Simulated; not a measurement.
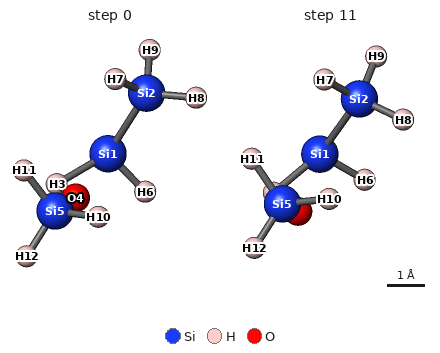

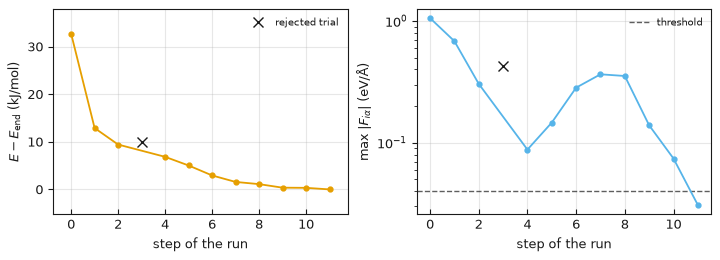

First and last geometry of a constrained relaxation of Si3H8O, with the history of the run. Style: ball-and-stick. Shown from a free direction.

The reaction that was planned forms Si1–H3, Si1–O4 and breaks H3–O4 (atoms numbered from 1 in input order).

Level of theory: RKS PBE0-D4/def2-SVP. Settings: held fixed: the distance between atoms 1 (Si) and 3 (H), the distance between atoms 1 (Si) and 4 (O), the distance between atoms 3 (H) and 4 (O), counting from 1; force threshold 0.04 eV/Å; at most 150 steps.

Q: Did the run converge, and what did it change?

A: It converged. The energy falls by 32.7 kJ/mol in 10 accepted moves (11 points after the start). Largest force component left free by the constraints: 1.1 eV/Å at the start, 0.031 eV/Å at the end. The line search rejected the trial step at point 3 of the run, counted from 0. The atom that moves furthest after the best rigid fit is H8 (0.79 Å). By element the largest moves are H 0.79 Å, O 0.46 Å, Si 0.34 Å. Near-neighbour distances that change, for instance: Si1–Si5 3.678 → 3.413 Å, Si1–Si2 2.283 → 2.368 Å, O4–Si5 1.618 → 1.700 Å, Si1–H6 1.483 → 1.513 Å. Among the angles between lasting bonds that change: H3–O4–Si5 132.3° → 117.4°, Si1–Si2–H8 124.2° → 114.9°, Si2–Si1–H6 107.8° → 99.2°. Among other motions, torsion angles change about O4–Si5 by about 25°, Si1–Si2 by about 25°.

Time and hardware: the PBE0-D4/def2-SVP run behind this (12 atoms in its input) took 19 s (wall time) on 4 threads of Arm Neoverse V2. The command was `dft run in.yaml --threads 4 --pin off --events-out ev --progress --plain --max-ram 9574MiB`. The host was shared, and the program was a development build.
